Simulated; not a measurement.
## Ge2H5Cl: molecular dynamics (part 1 of 4)

Ge2H5Cl, computed with RKS PBE0/def2-SVP.

It belongs to a series of runs on one base structure; here: dynamics from the start. Figures and captions count atoms from 1; the log counts them from 0 in places.

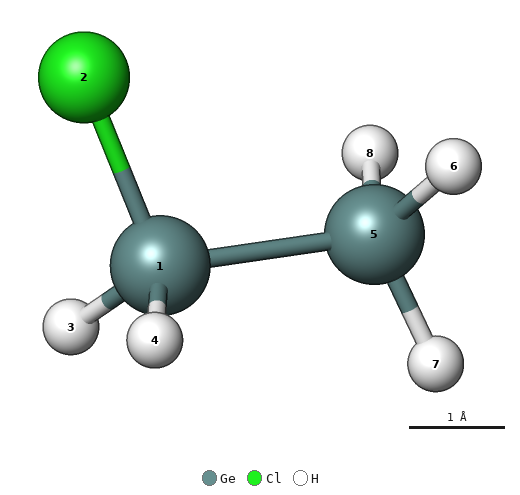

Figure 1. The starting structure (ball-and-stick view, seen at a tilt; atoms are numbered from 1 in the order of the input). Sticks mark near contacts. Bond lengths as drawn: Cl–Ge 2.18 Å, Ge–Ge 2.42 Å and Ge–H 1.54 Å.

### The input
```yaml
crystal:
  periodic: [false, false, false]
  atoms:
    - { symbol: Ge, position_ang: [-0.047041, 0.039999, -0.033734] }
    - { symbol: Cl, position_ang: [0.612344, -0.352234, 2.004781] }
    - { symbol: H, position_ang: [1.214477, 0.388368, -0.843104] }
    - { symbol: H, position_ang: [-0.9803, 1.261614, 0.03411] }
    - { symbol: Ge, position_ang: [-1.154632, -1.973719, -0.801406] }
    - { symbol: H, position_ang: [-2.350009, -2.273849, 0.116654] }
    - { symbol: H, position_ang: [-1.654848, -1.780742, -2.245318] }
    - { symbol: H, position_ang: [-0.161592, -3.145737, -0.758381] }
basis:
  gaussian: { orbitals: def2-SVP }
hamiltonian:
  xc: pbe0
md:
  timestep: 0.5
  n_steps: 166
  ensemble: nve
  temperature: 700.0
  initial_velocities: maxwell_boltzmann
  seed: 635718
  masses: [{ species: H, mass: 3.016 }]
```

Command:
```bash
dft run input.yaml --threads 4 --pin off --max-ram 5120MiB --backend cpu --events-out ev --progress --plain --runs-dir out
```

### Output
```
Engine: dft, aarch64-unknown-linux-gnu
Functional definition: PBE0
  parameter a = 0.25
  parameter kappa = 0.804
  parameter beta = 0.06672455060314922
  exchange = (1 - a)*pbe_x(kappa = kappa, mu = beta*pi^2/3) + a*exact_x
  correlation = pbe_c(beta = beta)
1126 factors; integrals over basis functions are off by at most 3.5e-4 eV
mean field evaluation 1: about -125604.5862 eV, gradient 2.0e1 eV
mean field evaluation 2: about -125604.6042 eV, gradient 2.0e1 eV
mean field evaluation 4: about -125605.1112 eV, gradient 5.0e-1 eV
mean field evaluation 8: about -125605.1184 eV, gradient 3.3e-2 eV
mean field -125605.11840370 eV, -4615.9029631289 hartree, gradient 8.9e-6 eV, S^2 0.000000; 0 other end points of the search recorded, 0 dependent functions left out
the calculation of the forces begins
reference -125605.11843169 eV, -4615.9029641573 hartree; 43, 43 occupied and 64, 64 virtual orbitals, 1126 factors
md step     0: t =     0.00 fs  T =   700.0 K  F+E_penalty+E_count = -125605.11840370 eV  E_kin = 0.542892 eV  conserved = -125604.57551171 eV  (25 SCF iters)
these checks for a lower state are left out or cut short: starts, cluster_reference, orbital_swaps, neighbouring_geometries, increment
1126 factors; integrals over basis functions are off by at most 3.5e-4 eV
mean field evaluation 16: about -125605.1078 eV, gradient 7.1e-1 eV
mean field -125605.11538157 eV, -4615.9028520675 hartree, gradient 4.7e-5 eV, S^2 0.000000; 0 other end points of the search recorded, 0 dependent functions left out
the calculation of the forces begins
reference -125605.11540955 eV, -4615.9028530959 hartree; 43, 43 occupied and 64, 64 virtual orbitals, 1126 factors
md step     1: t =     0.50 fs  T =   696.1 K  F+E_penalty+E_count = -125605.11538157 eV  E_kin = 0.539868 eV  conserved = -125604.57551331 eV  (26 SCF iters)
[... from here on the SCF iterations and repeated set-up lines of each step are left out, up to the last step ...]
md step     2: t =     1.00 fs  T =   684.6 K  F+E_penalty+E_count = -125605.10642295 eV  E_kin = 0.530928 eV  conserved = -125604.57549489 eV  (25 SCF iters)
md step     3: t =     1.50 fs  T =   665.9 K  F+E_penalty+E_count = -125605.09187131 eV  E_kin = 0.516416 eV  conserved = -125604.57545488 eV  (25 SCF iters)
md step     4: t =     2.00 fs  T =   640.8 K  F+E_penalty+E_count = -125605.07240407 eV  E_kin = 0.497009 eV  conserved = -125604.57539524 eV  (25 SCF iters)
md step     5: t =     2.50 fs  T =   610.8 K  F+E_penalty+E_count = -125605.04901117 eV  E_kin = 0.473693 eV  conserved = -125604.57531771 eV  (25 SCF iters)
md step     6: t =     3.00 fs  T =   577.3 K  F+E_penalty+E_count = -125605.02295331 eV  E_kin = 0.447726 eV  conserved = -125604.57522739 eV  (25 SCF iters)
md step     7: t =     3.50 fs  T =   542.3 K  F+E_penalty+E_count = -125604.99568564 eV  E_kin = 0.420555 eV  conserved = -125604.57513057 eV  (22 SCF iters)
md step     8: t =     4.00 fs  T =   507.7 K  F+E_penalty+E_count = -125604.96875880 eV  E_kin = 0.393723 eV  conserved = -125604.57503567 eV  (22 SCF iters)
md step     9: t =     4.50 fs  T =   475.5 K  F+E_penalty+E_count = -125604.94369659 eV  E_kin = 0.368747 eV  conserved = -125604.57494968 eV  (22 SCF iters)
md step    10: t =     5.00 fs  T =   447.4 K  F+E_penalty+E_count = -125604.92187189 eV  E_kin = 0.346992 eV  conserved = -125604.57488028 eV  (22 SCF iters)
md step    11: t =     5.50 fs  T =   424.9 K  F+E_penalty+E_count = -125604.90438644 eV  E_kin = 0.329552 eV  conserved = -125604.57483454 eV  (22 SCF iters)
md step    12: t =     6.00 fs  T =   408.9 K  F+E_penalty+E_count = -125604.89197067 eV  E_kin = 0.317155 eV  conserved = -125604.57481582 eV  (22 SCF iters)
md step    13: t =     6.50 fs  T =   399.8 K  F+E_penalty+E_count = -125604.88492388 eV  E_kin = 0.310098 eV  conserved = -125604.57482562 eV  (22 SCF iters)
md step    14: t =     7.00 fs  T =   397.4 K  F+E_penalty+E_count = -125604.88309502 eV  E_kin = 0.308233 eV  conserved = -125604.57486203 eV  (22 SCF iters)
md step    15: t =     7.50 fs  T =   401.0 K  F+E_penalty+E_count = -125604.88591127 eV  E_kin = 0.310991 eV  conserved = -125604.57492022 eV  (22 SCF iters)
md step    16: t =     8.00 fs  T =   409.3 K  F+E_penalty+E_count = -125604.89244861 eV  E_kin = 0.317455 eV  conserved = -125604.57499372 eV  (22 SCF iters)
md step    17: t =     8.50 fs  T =   420.9 K  F+E_penalty+E_count = -125604.90153214 eV  E_kin = 0.326457 eV  conserved = -125604.57507519 eV  (23 SCF iters)
md step    18: t =     9.00 fs  T =   434.1 K  F+E_penalty+E_count = -125604.91185258 eV  E_kin = 0.336695 eV  conserved = -125604.57515746 eV  (22 SCF iters)
md step    19: t =     9.50 fs  T =   447.2 K  F+E_penalty+E_count = -125604.92208304 eV  E_kin = 0.346850 eV  conserved = -125604.57523344 eV  (25 SCF iters)
md step    20: t =    10.00 fs  T =   458.6 K  F+E_penalty+E_count = -125604.93098555 eV  E_kin = 0.355688 eV  conserved = -125604.57529788 eV  (25 SCF iters)
md step    21: t =    10.50 fs  T =   466.9 K  F+E_penalty+E_count = -125604.93749456 eV  E_kin = 0.362147 eV  conserved = -125604.57534726 eV  (26 SCF iters)
md step    22: t =    11.00 fs  T =   471.1 K  F+E_penalty+E_count = -125604.94077436 eV  E_kin = 0.365395 eV  conserved = -125604.57537977 eV  (25 SCF iters)
md step    23: t =    11.50 fs  T =   470.4 K  F+E_penalty+E_count = -125604.94025021 eV  E_kin = 0.364855 eV  conserved = -125604.57539531 eV  (25 SCF iters)
md step    24: t =    12.00 fs  T =   464.5 K  F+E_penalty+E_count = -125604.93561451 eV  E_kin = 0.360220 eV  conserved = -125604.57539451 eV  (25 SCF iters)
md step    25: t =    12.50 fs  T =   453.1 K  F+E_penalty+E_count = -125604.92681622 eV  E_kin = 0.351437 eV  conserved = -125604.57537957 eV  (25 SCF iters)
md step    26: t =    13.00 fs  T =   436.7 K  F+E_penalty+E_count = -125604.91403484 eV  E_kin = 0.338682 eV  conserved = -125604.57535322 eV  (25 SCF iters)
md step    27: t =    13.50 fs  T =   415.6 K  F+E_penalty+E_count = -125604.89764617 eV  E_kin = 0.322329 eV  conserved = -125604.57531698 eV  (25 SCF iters)
md step    28: t =    14.00 fs  T =   390.6 K  F+E_penalty+E_count = -125604.87818787 eV  E_kin = 0.302915 eV  conserved = -125604.57527296 eV  (25 SCF iters)
md step    29: t =    14.50 fs  T =   362.4 K  F+E_penalty+E_count = -125604.85632309 eV  E_kin = 0.281099 eV  conserved = -125604.57522404 eV  (25 SCF iters)
md step    30: t =    15.00 fs  T =   332.2 K  F+E_penalty+E_count = -125604.83280510 eV  E_kin = 0.257632 eV  conserved = -125604.57517322 eV  (22 SCF iters)
md step    31: t =    15.50 fs  T =   300.8 K  F+E_penalty+E_count = -125604.80844275 eV  E_kin = 0.233322 eV  conserved = -125604.57512124 eV  (22 SCF iters)
md step    32: t =    16.00 fs  T =   269.5 K  F+E_penalty+E_count = -125604.78407256 eV  E_kin = 0.209004 eV  conserved = -125604.57506825 eV  (21 SCF iters)
md step    33: t =    16.50 fs  T =   239.2 K  F+E_penalty+E_count = -125604.76053415 eV  E_kin = 0.185517 eV  conserved = -125604.57501719 eV  (23 SCF iters)
md step    34: t =    17.00 fs  T =   211.0 K  F+E_penalty+E_count = -125604.73863974 eV  E_kin = 0.163670 eV  conserved = -125604.57496965 eV  (22 SCF iters)
md step    35: t =    17.50 fs  T =   186.0 K  F+E_penalty+E_count = -125604.71914972 eV  E_kin = 0.144223 eV  conserved = -125604.57492680 eV  (21 SCF iters)
md step    36: t =    18.00 fs  T =   164.9 K  F+E_penalty+E_count = -125604.70274857 eV  E_kin = 0.127858 eV  conserved = -125604.57489021 eV  (21 SCF iters)
md step    37: t =    18.50 fs  T =   148.5 K  F+E_penalty+E_count = -125604.69002027 eV  E_kin = 0.115159 eV  conserved = -125604.57486162 eV  (21 SCF iters)
md step    38: t =    19.00 fs  T =   137.4 K  F+E_penalty+E_count = -125604.68142428 eV  E_kin = 0.106582 eV  conserved = -125604.57484189 eV  (18 SCF iters)
md step    39: t =    19.50 fs  T =   132.1 K  F+E_penalty+E_count = -125604.67727615 eV  E_kin = 0.102444 eV  conserved = -125604.57483232 eV  (18 SCF iters)
md step    40: t =    20.00 fs  T =   132.7 K  F+E_penalty+E_count = -125604.67772926 eV  E_kin = 0.102896 eV  conserved = -125604.57483369 eV  (18 SCF iters)
md step    41: t =    20.50 fs  T =   139.1 K  F+E_penalty+E_count = -125604.68276248 eV  E_kin = 0.107916 eV  conserved = -125604.57484654 eV  (18 SCF iters)
md step    42: t =    21.00 fs  T =   151.2 K  F+E_penalty+E_count = -125604.69217347 eV  E_kin = 0.117303 eV  conserved = -125604.57487081 eV  (21 SCF iters)
md step    43: t =    21.50 fs  T =   168.5 K  F+E_penalty+E_count = -125604.70557909 eV  E_kin = 0.130673 eV  conserved = -125604.57490579 eV  (21 SCF iters)
md step    44: t =    22.00 fs  T =   190.2 K  F+E_penalty+E_count = -125604.72242413 eV  E_kin = 0.147473 eV  conserved = -125604.57495076 eV  (19 SCF iters)
md step    45: t =    22.50 fs  T =   215.3 K  F+E_penalty+E_count = -125604.74199635 eV  E_kin = 0.166992 eV  conserved = -125604.57500408 eV  (24 SCF iters)
md step    46: t =    23.00 fs  T =   242.9 K  F+E_penalty+E_count = -125604.76345014 eV  E_kin = 0.188387 eV  conserved = -125604.57506339 eV  (21 SCF iters)
md step    47: t =    23.50 fs  T =   271.7 K  F+E_penalty+E_count = -125604.78583971 eV  E_kin = 0.210712 eV  conserved = -125604.57512815 eV  (21 SCF iters)
md step    48: t =    24.00 fs  T =   300.4 K  F+E_penalty+E_count = -125604.80815022 eV  E_kin = 0.232956 eV  conserved = -125604.57519402 eV  (23 SCF iters)
md step    49: t =    24.50 fs  T =   327.6 K  F+E_penalty+E_count = -125604.82934705 eV  E_kin = 0.254087 eV  conserved = -125604.57525967 eV  (23 SCF iters)
md step    50: t =    25.00 fs  T =   352.1 K  F+E_penalty+E_count = -125604.84841701 eV  E_kin = 0.273096 eV  conserved = -125604.57532108 eV  (23 SCF iters)
md step    51: t =    25.50 fs  T =   372.7 K  F+E_penalty+E_count = -125604.86442179 eV  E_kin = 0.289047 eV  conserved = -125604.57537489 eV  (22 SCF iters)
md step    52: t =    26.00 fs  T =   388.3 K  F+E_penalty+E_count = -125604.87654981 eV  E_kin = 0.301132 eV  conserved = -125604.57541797 eV  (23 SCF iters)
md step    53: t =    26.50 fs  T =   398.1 K  F+E_penalty+E_count = -125604.88416841 eV  E_kin = 0.308721 eV  conserved = -125604.57544717 eV  (23 SCF iters)
md step    54: t =    27.00 fs  T =   401.5 K  F+E_penalty+E_count = -125604.88687358 eV  E_kin = 0.311414 eV  conserved = -125604.57545938 eV  (23 SCF iters)
md step    55: t =    27.50 fs  T =   398.5 K  F+E_penalty+E_count = -125604.88453448 eV  E_kin = 0.309082 eV  conserved = -125604.57545242 eV  (23 SCF iters)
md step    56: t =    28.00 fs  T =   389.3 K  F+E_penalty+E_count = -125604.87732651 eV  E_kin = 0.301901 eV  conserved = -125604.57542517 eV  (23 SCF iters)
md step    57: t =    28.50 fs  T =   374.4 K  F+E_penalty+E_count = -125604.86574784 eV  E_kin = 0.290371 eV  conserved = -125604.57537725 eV  (23 SCF iters)
md step    58: t =    29.00 fs  T =   355.0 K  F+E_penalty+E_count = -125604.85061653 eV  E_kin = 0.275306 eV  conserved = -125604.57531086 eV  (23 SCF iters)
md step    59: t =    29.50 fs  T =   332.4 K  F+E_penalty+E_count = -125604.83303796 eV  E_kin = 0.257809 eV  conserved = -125604.57522927 eV  (23 SCF iters)
md step    60: t =    30.00 fs  T =   308.4 K  F+E_penalty+E_count = -125604.81434627 eV  E_kin = 0.239208 eV  conserved = -125604.57513816 eV  (23 SCF iters)
md step    61: t =    30.50 fs  T =   284.9 K  F+E_penalty+E_count = -125604.79601621 eV  E_kin = 0.220970 eV  conserved = -125604.57504584 eV  (23 SCF iters)
md step    62: t =    31.00 fs  T =   263.8 K  F+E_penalty+E_count = -125604.77954627 eV  E_kin = 0.204588 eV  conserved = -125604.57495808 eV  (21 SCF iters)
md step    63: t =    31.50 fs  T =   246.9 K  F+E_penalty+E_count = -125604.76633933 eV  E_kin = 0.191455 eV  conserved = -125604.57488420 eV  (21 SCF iters)
md step    64: t =    32.00 fs  T =   235.6 K  F+E_penalty+E_count = -125604.75757118 eV  E_kin = 0.182740 eV  conserved = -125604.57483140 eV  (21 SCF iters)
md step    65: t =    32.50 fs  T =   231.2 K  F+E_penalty+E_count = -125604.75407986 eV  E_kin = 0.179275 eV  conserved = -125604.57480498 eV  (21 SCF iters)
md step    66: t =    33.00 fs  T =   234.0 K  F+E_penalty+E_count = -125604.75628402 eV  E_kin = 0.181477 eV  conserved = -125604.57480750 eV  (22 SCF iters)
md step    67: t =    33.50 fs  T =   244.1 K  F+E_penalty+E_count = -125604.76414314 eV  E_kin = 0.189305 eV  conserved = -125604.57483849 eV  (26 SCF iters)
md step    68: t =    34.00 fs  T =   260.8 K  F+E_penalty+E_count = -125604.77716522 eV  E_kin = 0.202271 eV  conserved = -125604.57489444 eV  (22 SCF iters)
md step    69: t =    34.50 fs  T =   283.0 K  F+E_penalty+E_count = -125604.79446050 eV  E_kin = 0.219491 eV  conserved = -125604.57496943 eV  (22 SCF iters)
md step    70: t =    35.00 fs  T =   309.2 K  F+E_penalty+E_count = -125604.81483239 eV  E_kin = 0.239777 eV  conserved = -125604.57505563 eV  (22 SCF iters)
md step    71: t =    35.50 fs  T =   337.5 K  F+E_penalty+E_count = -125604.83689389 eV  E_kin = 0.261748 eV  conserved = -125604.57514542 eV  (22 SCF iters)
md step    72: t =    36.00 fs  T =   366.1 K  F+E_penalty+E_count = -125604.85919083 eV  E_kin = 0.283959 eV  conserved = -125604.57523182 eV  (22 SCF iters)
md step    73: t =    36.50 fs  T =   393.3 K  F+E_penalty+E_count = -125604.88031831 eV  E_kin = 0.305010 eV  conserved = -125604.57530811 eV  (25 SCF iters)
md step    74: t =    37.00 fs  T =   417.3 K  F+E_penalty+E_count = -125604.89902130 eV  E_kin = 0.323652 eV  conserved = -125604.57536955 eV  (25 SCF iters)
md step    75: t =    37.50 fs  T =   436.9 K  F+E_penalty+E_count = -125604.91426874 eV  E_kin = 0.338855 eV  conserved = -125604.57541373 eV  (25 SCF iters)
md step    76: t =    38.00 fs  T =   451.1 K  F+E_penalty+E_count = -125604.92529855 eV  E_kin = 0.349859 eV  conserved = -125604.57543957 eV  (25 SCF iters)
md step    77: t =    38.50 fs  T =   459.3 K  F+E_penalty+E_count = -125604.93163714 eV  E_kin = 0.356190 eV  conserved = -125604.57544735 eV  (25 SCF iters)
md step    78: t =    39.00 fs  T =   461.2 K  F+E_penalty+E_count = -125604.93309721 eV  E_kin = 0.357658 eV  conserved = -125604.57543916 eV  (25 SCF iters)
md step    79: t =    39.50 fs  T =   456.9 K  F+E_penalty+E_count = -125604.92975527 eV  E_kin = 0.354339 eV  conserved = -125604.57541609 eV  (25 SCF iters)
md step    80: t =    40.00 fs  T =   446.8 K  F+E_penalty+E_count = -125604.92192408 eV  E_kin = 0.346543 eV  conserved = -125604.57538132 eV  (25 SCF iters)
md step    81: t =    40.50 fs  T =   431.7 K  F+E_penalty+E_count = -125604.91011287 eV  E_kin = 0.334776 eV  conserved = -125604.57533711 eV  (25 SCF iters)
md step    82: t =    41.00 fs  T =   412.2 K  F+E_penalty+E_count = -125604.89498939 eV  E_kin = 0.319704 eV  conserved = -125604.57528585 eV  (25 SCF iters)
md step    83: t =    41.50 fs  T =   389.5 K  F+E_penalty+E_count = -125604.87734068 eV  E_kin = 0.302111 eV  conserved = -125604.57522985 eV  (25 SCF iters)
md step    84: t =    42.00 fs  T =   364.7 K  F+E_penalty+E_count = -125604.85803584 eV  E_kin = 0.282864 eV  conserved = -125604.57517139 eV  (22 SCF iters)
md step    85: t =    42.50 fs  T =   339.0 K  F+E_penalty+E_count = -125604.83799234 eV  E_kin = 0.262878 eV  conserved = -125604.57511465 eV  (22 SCF iters)
md step    86: t =    43.00 fs  T =   313.4 K  F+E_penalty+E_count = -125604.81813423 eV  E_kin = 0.243077 eV  conserved = -125604.57505721 eV  (23 SCF iters)
md step    87: t =    43.50 fs  T =   289.3 K  F+E_penalty+E_count = -125604.79937272 eV  E_kin = 0.224370 eV  conserved = -125604.57500316 eV  (23 SCF iters)
md step    88: t =    44.00 fs  T =   267.7 K  F+E_penalty+E_count = -125604.78256568 eV  E_kin = 0.207611 eV  conserved = -125604.57495432 eV  (23 SCF iters)
md step    89: t =    44.50 fs  T =   249.6 K  F+E_penalty+E_count = -125604.76848979 eV  E_kin = 0.193577 eV  conserved = -125604.57491274 eV  (26 SCF iters)
md step    90: t =    45.00 fs  T =   235.9 K  F+E_penalty+E_count = -125604.75781003 eV  E_kin = 0.182930 eV  conserved = -125604.57487956 eV  (22 SCF iters)
md step    91: t =    45.50 fs  T =   227.2 K  F+E_penalty+E_count = -125604.75105425 eV  E_kin = 0.176198 eV  conserved = -125604.57485674 eV  (22 SCF iters)
md step    92: t =    46.00 fs  T =   224.0 K  F+E_penalty+E_count = -125604.74858697 eV  E_kin = 0.173742 eV  conserved = -125604.57484482 eV  (22 SCF iters)
md step    93: t =    46.50 fs  T =   226.6 K  F+E_penalty+E_count = -125604.75059255 eV  E_kin = 0.175747 eV  conserved = -125604.57484547 eV  (22 SCF iters)
md step    94: t =    47.00 fs  T =   234.9 K  F+E_penalty+E_count = -125604.75705925 eV  E_kin = 0.182201 eV  conserved = -125604.57485852 eV  (22 SCF iters)
md step    95: t =    47.50 fs  T =   248.7 K  F+E_penalty+E_count = -125604.76777571 eV  E_kin = 0.192891 eV  conserved = -125604.57488429 eV  (23 SCF iters)
md step    96: t =    48.00 fs  T =   267.4 K  F+E_penalty+E_count = -125604.78233164 eV  E_kin = 0.207410 eV  conserved = -125604.57492158 eV  (22 SCF iters)
md step    97: t =    48.50 fs  T =   290.3 K  F+E_penalty+E_count = -125604.80013133 eV  E_kin = 0.225162 eV  conserved = -125604.57496975 eV  (23 SCF iters)
```

The PBE0/def2-SVP dynamics run behind this (8 atoms in its input) took 3.8 min of wall time on 4 threads of Arm Neoverse V2, with a peak memory of 0.27 GiB. The host was shared with other jobs. The program was a development build.
